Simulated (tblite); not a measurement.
# Si2N2H6S (SMILES S[SiH]1N[SiH2]N1): GFN2-xTB

Aim: the vertical ionisation energy of Si2N2H6S at GFN2-xTB, from 2 runs. 

The results are computed with tblite 0.8.0.

20 further runs of the same task are left out: 20 set aside as unsound or not needed.

## 1. Starting point

The species is Si2N2H6S (11 atoms), meant as a singlet with charge 0. As SMILES, `S[SiH]1N[SiH2]N1`. The coordinates come from a GFN2-xTB relaxation. This is one conformer, not always the lowest.

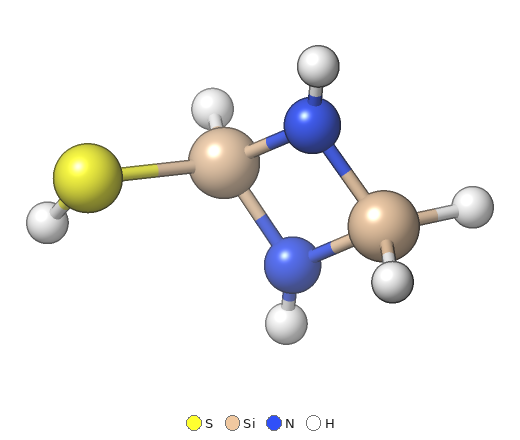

Viewed from a chosen angle; sulfur yellow, silicon light orange, nitrogen blue, hydrogen white.

## 2. Energy and forces at GFN2-xTB

Contents of run.py:

```python
# GFN2-xTB energy and gradient
import json
import numpy as np
from tblite.interface import Calculator

symbols = ["S", "Si", "N", "Si", "N", "H", "H", "H", "H", "H", "H"]
numbers = np.array([16, 14, 7, 14, 7, 1, 1, 1, 1, 1, 1])
positions = np.array([  # bohr
    [-2.377068, 1.686165, 4.176181],
    [0.026192, 1.600504, 0.916366],
    [2.084803, -0.932164, 0.900266],
    [0.920712, -2.346964, -1.834716],
    [-1.209047, 0.167505, -1.755574],
    [-3.890568, 3.472069, 3.292829],
    [1.125596, 4.092145, 0.542616],
    [3.435787, -1.452481, 2.119819],
    [-0.260612, -4.802229, -1.449325],
    [2.695845, -2.197374, -3.934674],
    [-2.551640, 0.712805, -2.973805],
])

tb = Calculator("GFN2-xTB", numbers, positions, charge=0, uhf=0)
tb.set("accuracy", 0.1)
tb.add("spin-polarization", 1.0)
wfn = tb.singlepoint()

print(f"Total energy: {wfn.get('energy'):.8f} Eh")
eps = np.atleast_2d(wfn.get("orbital-energies")) * 27.211386
occ = np.atleast_2d(wfn.get("orbital-occupations"))
filled = occ.sum(axis=0) if eps.shape[0] == 1 else occ[0]
homo = np.nonzero(filled > 0.5)[0].max()
print(f"HOMO {eps[0, homo]:.4f} eV")
if homo + 1 < eps.shape[1]:
    print(f"LUMO {eps[0, homo + 1]:.4f} eV, gap {eps[0, homo + 1] - eps[0, homo]:.4f} eV")
mu = wfn.get("dipole") * 2.541746
print(f"dipole: {np.linalg.norm(mu):.4f} D, components " + " ".join(f"{c:.4f}" for c in mu))
q = wfn.get("charges")
g = wfn.get("gradient")
print("atom     charge      dE/dx        dE/dy        dE/dz   (Eh/bohr)")
for i, s in enumerate(symbols):
    print(f"{s:<2}{i + 1:<3} {q[i]:9.4f} {g[i, 0]:12.7f} {g[i, 1]:12.7f} {g[i, 2]:12.7f}")
print(f"gradient norm {np.linalg.norm(g):.6f} Eh/bohr")
out = {k: np.asarray(wfn.get(k)).tolist() for k in ("energy", "gradient", "charges", "dipole", "orbital-energies", "orbital-occupations")}
out.update(symbols=symbols, positions=(positions * 0.529177210903).tolist())
json.dump(out, open("results.json", "w"))
```

Started as:

```sh
$ python run.py
```

The program printed:

```text
------------------------------------------------------------
  cycle        total energy    energy error   density error
------------------------------------------------------------
      1     -15.18872955539  -1.5335048E+01   2.7749256E-01
      2     -15.64602438006  -4.5729482E-01   9.7870109E-02
      3     -15.65805030258  -1.2025923E-02   8.2717455E-02
      4     -15.68965481407  -3.1604511E-02   3.8735501E-02
      5     -15.69481598811  -5.1611740E-03   2.0301023E-02
      6     -15.69240427991   2.4117082E-03   1.4402513E-02
      7     -15.69535566754  -2.9513876E-03   3.5194094E-03
      8     -15.69537866251  -2.2994972E-05   2.0511228E-03
      9     -15.69542034532  -4.1682803E-05   6.1185147E-04
     10     -15.69542094540  -6.0008068E-07   2.5888695E-04
     11     -15.69542107516  -1.2976248E-07   1.0028931E-04
     12     -15.69542111793  -4.2773060E-08   4.6825142E-05
     13     -15.69542112291  -4.9779949E-09   1.8744966E-05
     14     -15.69542112038   2.5297560E-09   1.4637935E-05
     15     -15.69542112306  -2.6812348E-09   2.9420570E-06
     16     -15.69542112306   4.9080739E-12   1.9924485E-06
------------------------------------------------------------

 total:                                   0.078 sec
Total energy: -15.69542112 Eh
HOMO -10.1105 eV
LUMO -5.9970 eV, gap 4.1135 eV
dipole: 3.0063 D, components 0.8988 0.3491 -2.8475
atom     charge      dE/dx        dE/dy        dE/dz   (Eh/bohr)
S 1     -0.3896    0.0000013    0.0000960   -0.0001243
Si2      0.5793    0.0000635   -0.0000511    0.0000417
N 3     -0.4540   -0.0003373    0.0001322   -0.0000369
Si4      0.5369   -0.0000280   -0.0000871   -0.0000451
N 5     -0.4548   -0.0002549   -0.0001335    0.0000614
H 6      0.1490   -0.0000002   -0.0001199    0.0000574
H 7     -0.0714    0.0000279    0.0000059    0.0000096
H 8      0.1379    0.0002915   -0.0000009    0.0000715
H 9     -0.0758    0.0000090    0.0000737   -0.0000011
H 10    -0.0925   -0.0000177   -0.0000116   -0.0000010
H 11     0.1353    0.0002450    0.0000963   -0.0000332
gradient norm 0.000669 Eh/bohr
```

Run time: 0.81 s. Hardware: 1 thread of Intel Xeon at 2.50GHz (Skylake/Cascade Lake), shared host.

## 3. The doublet cation at the same level

Contents of script.py:

```python
import json
import numpy as np
from ase import Atom, Atoms
from tblite.ase import TBLite
from ase.units import kcal, mol as mol_
from ase.units import Debye

atoms = Atoms([
    Atom("S", (-1.257890, 0.892280, 2.209940)),
    Atom("Si", (0.013860, 0.846950, 0.484920)),
    Atom("N", (1.103230, -0.493280, 0.476400)),
    Atom("Si", (0.487220, -1.241960, -0.970890)),
    Atom("N", (-0.639800, 0.088640, -0.929010)),
    Atom("H", (-2.058800, 1.837340, 1.742490)),
    Atom("H", (0.595640, 2.165470, 0.287140)),
    Atom("H", (1.818140, -0.768620, 1.121760)),
    Atom("H", (-0.137910, -2.541230, -0.766950)),
    Atom("H", (1.426580, -1.162800, -2.082140)),
    Atom("H", (-1.350270, 0.377200, -1.573670)),
])
start = atoms.get_positions()

atoms.calc = TBLite(
    method="GFN2-xTB",
    charge=1,
    multiplicity=2,
    accuracy=0.1,
    spin_polarization=1.0,
)
print(f"E: {atoms.get_potential_energy() / (kcal / mol_):.6f} kcal/mol")
print(f"Dipole: {np.linalg.norm(atoms.get_dipole_moment()) / Debye:.4f} D")
for a, q in zip(atoms, atoms.get_charges()):
    print(f"{a.symbol}{a.index + 1} {q:+.4f}")
print("Forces (eV/angstrom):")
for a, F in zip(atoms, atoms.get_forces()):
    print(f"{a.symbol:<2} {F[0]:11.6f} {F[1]:11.6f} {F[2]:11.6f}")
json.dump(dict(energy=atoms.get_potential_energy(), forces=atoms.get_forces().tolist(), dipole=atoms.get_dipole_moment().tolist(), charges=atoms.get_charges().tolist(),
               symbols=atoms.get_chemical_symbols(), start=start.tolist(), final=atoms.positions.tolist()), open("results.json", "w"))
```

Started as:

```sh
$ python script.py
```

The program printed:

```text
------------------------------------------------------------
  cycle        total energy    energy error   density error
------------------------------------------------------------
      1     -14.72231076489  -1.4868629E+01   3.1070627E-01
      2     -15.09212166484  -3.6981090E-01   1.6322750E-01
      3     -15.13533968667  -4.3218022E-02   1.4906314E-01
      4     -15.18320553923  -4.7865853E-02   1.1154890E-01
      5     -15.19272968493  -9.5241457E-03   9.3451913E-02
      6     -15.16229221724   3.0437468E-02   9.6271135E-02
      7     -15.21952064192  -5.7228425E-02   2.7239954E-02
      8     -15.20697727099   1.2543371E-02   6.6948063E-02
      9     -15.22272134941  -1.5744078E-02   1.5209285E-02
     10     -15.22348315705  -7.6180765E-04   9.7102960E-03
     11     -15.21919286579   4.2902913E-03   3.7065584E-02
     12     -15.22317218181  -3.9793160E-03   1.5340309E-02
     13     -15.22363933034  -4.6714854E-04   8.8330207E-03
     14     -15.22374575620  -1.0642586E-04   5.7816307E-03
     15     -15.22385249111  -1.0673490E-04   2.3304396E-03
     16     -15.22386709703  -1.4605919E-05   5.1708642E-04
     17     -15.22386504171   2.0553118E-06   9.2683321E-04
     18     -15.22386582123  -7.7951956E-07   8.3708709E-04
     19     -15.22386812539  -2.3041595E-06   8.9082627E-05
     20     -15.22386813810  -1.2703392E-08   6.3677452E-05
     21     -15.22386814896  -1.0867600E-08   2.7345964E-05
     22     -15.22386815038  -1.4139854E-09   1.9128420E-05
     23     -15.22386815139  -1.0094681E-09   7.9391673E-06
     24     -15.22386815160  -2.0795454E-10   1.1928432E-06
------------------------------------------------------------

 total:                                   0.127 sec
E: -9553.121494 kcal/mol
Dipole: 1.1335 D
S1 -0.0453
Si2 +0.5905
N3 -0.3896
Si4 +0.5726
N5 -0.3916
H6 +0.1898
H7 +0.0214
H8 +0.1984
H9 +0.0315
H10 +0.0262
H11 +0.1961
Forces (eV/angstrom):
S    -0.266147   -0.229154    0.441905
Si    0.472091    0.684258   -0.312290
N     0.165364   -0.019266    0.385620
Si    0.218358   -0.812598   -0.571191
N    -0.334740    0.220994   -0.073818
H    -0.144579    0.151804   -0.015706
H    -0.042603   -0.107845    0.027693
H     0.116064   -0.041665    0.062648
H    -0.053311    0.035100    0.094204
H    -0.007063    0.110908    0.035194
H    -0.123434    0.007464   -0.074258
```

It took 0.97 s on 1 thread of Intel Xeon at 2.50GHz (Skylake/Cascade Lake), shared host.

## 4. Results

At GFN2-xTB:

| quantity | value |
| --- | --- |
| singlet Si2N2H6S: total energy | -15.69542 Eh |
| singlet Si2N2H6S: dipole moment | 3.01 D |
| singlet Si2N2H6S: HOMO energy | -10.11 eV |
| singlet Si2N2H6S: LUMO energy | -6.00 eV |
| singlet Si2N2H6S: HOMO–LUMO gap | 4.11 eV |
| singlet Si2N2H6S: largest force on an atom | 0.019 eV/Å |
| doublet cation: total energy | -15.22387 Eh |
| doublet cation: largest force on an atom | 1.017 eV/Å |
| vertical ionisation energy (to the doublet cation) | 12.832 eV |

The vertical ionisation energy comes to 12.83 eV (296 kcal/mol). xTB total energies overstate such differences by several eV unless an empirical shift is taken off; none is applied here.
